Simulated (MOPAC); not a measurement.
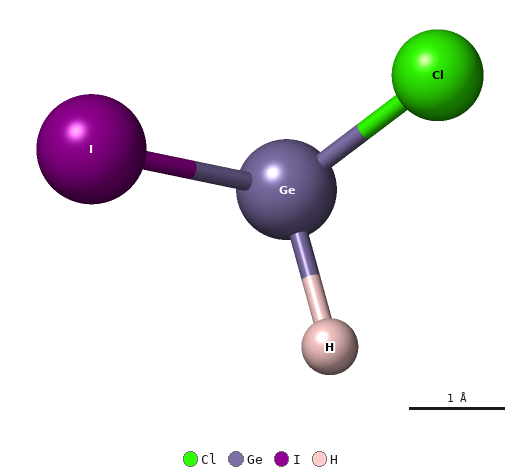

*The input geometry (ball-and-stick view, seen at a tilt). Sticks mark near contacts.*

Bond lengths as drawn: Cl–Ge 2.15 Å, Ge–H 1.80 Å and Ge–I 2.56 Å.

## Property calculation of GeHICl

System: GeHICl, multiplicity 2.
Method: PM7-, unrestricted, COSMO solvent dmf (MOPAC 23.2.5).

A bond length was changed on purpose from its optimised value.

## Log
```
MOPAC v23.2.5
PM7- CALCULATION RESULTS

 *  PM7        - The PM7 Hamiltonian to be used
 *
 *
 *
 *                 CHARGE ON SYSTEM = 0
 *
 *
 *
 *  EPS=37.2   - USE COSMO IMPLICIT SOLVATION MODEL
 *  1SCF       - DO 1 SCF AND THEN STOP
 *  THREADS=1  - MULTI-THREADING NOT USED
 *  AUX        - OUTPUT AUXILIARY INFORMATION
 *  BONDS      - FINAL BOND-ORDER MATRIX TO BE PRINTED
 *  MULLIK     - THE MULLIKEN ANALYSIS TO BE PERFORMED
PM7- MULLIK BONDS EPS=37.2 CHARGE=0 1SCF AUX(PRECISION=9) THREADS=1
 ClGeHI charge 0

  ATOM    CHEMICAL      BOND LENGTH      BOND ANGLE     TWIST ANGLE
 NUMBER    SYMBOL       (ANGSTROMS)      (DEGREES)       (DEGREES)
   (I)                     NA:I           NB:NA:I       NC:NB:NA:I       NA    NB    NC
     1      Cl          0.00000000       0.0000000       0.0000000        0     0     0
     2      Ge          2.14929900  *    0.0000000       0.0000000        1     0     0
     3       I          2.56338300  *  107.1130200  *    0.0000000        2     1     0
     4       H          1.80200000  *  102.7127900  * -105.7007300  *     2     1     3

          CARTESIAN COORDINATES

    NO.       ATOM           X           Y           Z

     1        Cl          0.0000      0.0000      0.0000
     2        Ge          2.1493      0.0000      0.0000
     3         I          2.9036      2.4499      0.0000
     4         H          2.5459     -0.4757     -1.6922

           Empirical Formula: H Cl Ge I  =     4 atoms

      MOLECULAR POINT GROUP   :   C1

          UHF CALCULATION, NO. OF ALPHA ELECTRONS =   10
                           NO. OF BETA  ELECTRONS =    9

 -------------------------------------------------------------------------------
 PM7- MULLIK BONDS EPS=37.2 CHARGE=0 1SCF AUX(PRECISION=9) THREADS=1
 ClGeHI charge 0

     1SCF WAS SPECIFIED, SO BFGS WAS NOT USED
     SCF FIELD WAS ACHIEVED

                              PM7- CALCULATION

          FINAL HEAT OF FORMATION =          2.42253 KCAL/MOL =      10.13585 KJ/MOL
          VAN DER WAALS AREA      =        129.60 SQUARE ANGSTROMS

          DIELECTRIC ENERGY       =         -0.82430 EV
          COSMO AREA              =        129.60 SQUARE ANGSTROMS
          COSMO VOLUME            =        122.85 CUBIC ANGSTROMS

          IONIZATION POTENTIAL    =          8.908976 EV
          ALPHA SOMO LUMO (EV)    =         -8.909 -0.929
          BETA  SOMO LUMO (EV)    =         -9.483 -2.324
          NO. OF ALPHA ELECTRONS  =         10
          NO. OF BETA  ELECTRONS  =          9
          MOLECULAR WEIGHT        =        235.9554         POINT GROUP:  C1

          MOLECULAR DIMENSIONS (Angstroms)

            Atom       Atom       Distance
            I     3   Cl     1     3.79906
            H     4   Cl     1     2.62391
           Ge     2   Cl     1     0.89388

          SCF CALCULATIONS        =          2

          WALL-CLOCK TIME         =      0.023 SECONDS
          COMPUTATION TIME        =      0.025 SECONDS

  ATOM    CHEMICAL      BOND LENGTH      BOND ANGLE     TWIST ANGLE
 NUMBER    SYMBOL       (ANGSTROMS)      (DEGREES)       (DEGREES)
   (I)                     NA:I           NB:NA:I       NC:NB:NA:I       NA    NB    NC
     1      Cl          0.00000000       0.0000000       0.0000000        0     0     0
     2      Ge          2.14929900  *    0.0000000       0.0000000        1     0     0
     3       I          2.56338300  *  107.1130200  *    0.0000000        2     1     0
     4       H          1.80200000  *  102.7127900  * -105.7007300  *     2     1     3

                             CARTESIAN COORDINATES

   1   Cl        0.000000000     0.000000000     0.000000000
   2   Ge        2.149299000     0.000000000     0.000000000
   3    I        2.903593709     2.449892222     0.000000000
   4    H        2.545854265    -0.475689727    -1.692237337

           Empirical Formula: H Cl Ge I  =     4 atoms

      MOLECULAR POINT GROUP   :   C1

          ALPHA EIGENVALUES
 -25.71773 -23.42079 -17.89089 -12.34874 -11.76113 -11.65943 -10.62704  -9.86029
  -9.63234  -8.90898  -0.92897   0.24233   0.58656  72.55474  72.66338  72.77017
  73.43185  73.44060 126.45668 126.52970 126.59395 126.79996 126.81946

           BETA EIGENVALUES
 -25.48506 -23.29338 -17.45977 -11.81282 -11.68210 -11.54004  -9.92684  -9.76516
  -9.48299  -2.32447  -0.78664   0.53767   2.70686  72.57029  72.70735  72.77838
  73.46240  73.47006 126.58666 126.62281 126.73671 126.97853 126.98170

              NET ATOMIC CHARGES AND DIPOLE CONTRIBUTIONS

  ATOM NO.   TYPE          CHARGE      No. of ELECS.   s-Pop       p-Pop       d-Pop
    1         Cl          -0.520248        7.5202     1.99390     5.52077     0.00557
    2         Ge           0.710581        3.2894     1.76848     1.52094
    3          I          -0.439278        7.4393     1.84573     5.58960     0.00394
    4          H           0.248945        0.7511     0.75106
 DIPOLE           X         Y         Z       TOTAL
 POINT-CHG.     4.253    -5.738    -2.023     7.424
 HYBRID        -0.810     0.095    -0.093     0.821
 SUM            3.444    -5.643    -2.117     6.941

          ATOMIC ORBITAL ELECTRON POPULATIONS

     Atom    s        px        py        pz      x^2-y^2     xz        z^2       yz        xy
    1 Cl   1.99390   1.59993   1.97087   1.94997   0.00319   0.00011   0.00132   0.00002   0.00093
    2 Ge   1.76848   0.45412   0.48674   0.58007
    3  I   1.84573   1.92777   1.71759   1.94424   0.00169   0.00004   0.00072   0.00052   0.00098
    4  H   0.75106

                    (SZ)    =    0.500000
                    (S**2)  =    0.806739

          ATOMIC ORBITAL SPIN POPULATIONS

    Atom   Total    s     px     py     pz   x^2-y^2  xz     z^2    yz     xy
         Atomic
    1 Cl  0.0499  0.000  0.020 -0.000  0.030  0.000  0.000  0.000  0.000 -0.000
    2 Ge  0.3657  0.063  0.000  0.005  0.298
    3  I  0.0562  0.001 -0.000  0.017  0.038  0.000  0.000  0.000  0.000  0.000
    4  H  0.5282  0.528

          BONDING CONTRIBUTION OF EACH ALPHA M.O.

  0.0405  0.3502  0.2271  0.5422  0.2894  0.1133  0.3337  0.1554  0.0843  0.2739
 -0.6935 -0.8457 -0.8539 -0.0065 -0.0021 -0.0019 -0.0000 -0.0004 -0.0010 -0.0033
 -0.0015 -0.0000 -0.0004

          BONDING CONTRIBUTION OF EACH BETA  M.O.

  0.0480  0.3577  0.2901  0.5779  0.1125  0.1557  0.3211  0.1270  0.1843 -0.4483
 -0.6565 -0.6969 -0.3570 -0.0056 -0.0024 -0.0019 -0.0000 -0.0004 -0.0016 -0.0004
 -0.0032 -0.0001 -0.0001

            (VALENCIES)   BOND ORDERS

     1 Cl     (0.811)     2 Ge 0.710     3  I 0.034

     2 Ge     (2.545)     3  I 0.804     1 Cl 0.710     4  H 0.483

     3  I     (0.918)     2 Ge 0.804     1 Cl 0.034     4  H 0.010

     4  H     (0.938)     2 Ge 0.483     3  I 0.010

           MULLIKEN POPULATION ANALYSIS

        MULLIKEN POPULATIONS AND CHARGES

      NO.  ATOM   POPULATION      CHARGE
        1   Cl     7.414339     -0.414339
        2   Ge     3.394162      0.605838
        3    I     7.443953     -0.443953
        4    H     0.747546      0.252454

 *                    *
 * JOB ENDED NORMALLY *
 *                    *

 TOTAL JOB TIME:             0.03 SECONDS

 == MOPAC DONE ==
```

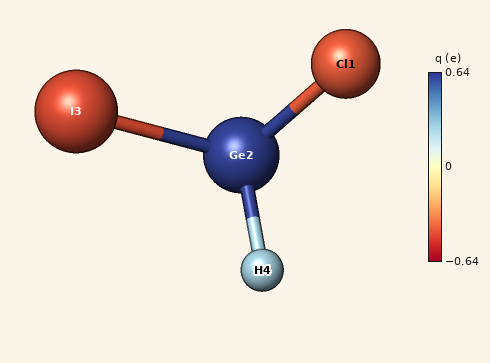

*Mulliken charges, as the colour of each atom (ball-and-stick view, seen on its broad side; atoms are numbered from 1 in the order of the input).*

By element: Cl −0.41, Ge +0.61, I −0.44 and H +0.25 e.

The run was set up as follows.

## The input (run.mop)
```
PM7- MULLIK BONDS EPS=37.2 CHARGE=0 1SCF AUX(PRECISION=9) THREADS=1
ClGeHI charge 0

Cl    0.000000  0    0.000000  0    0.000000  0   0   0   0
Ge    2.149299  1    0.000000  0    0.000000  0   1   0   0
I     2.563383  1  107.113020  1    0.000000  0   2   1   0
H     1.802000  1  102.712790  1 -105.700730  1   2   1   3
```

Command:
```bash
mopac run.mop
```

## Key numbers

```tsv
quantity	value
outcome	converged
heat of formation	2.42 kcal/mol
basis functions	23
⟨S²⟩	0.807
dipole moment	6.94 D
hardware	1 thread of Intel Xeon @ 2.50GHz (Skylake/Cascade Lake), 64 GiB of memory available, shared host
peak memory	0.12 GiB
```

MOPAC's energies along a path are heats of formation.
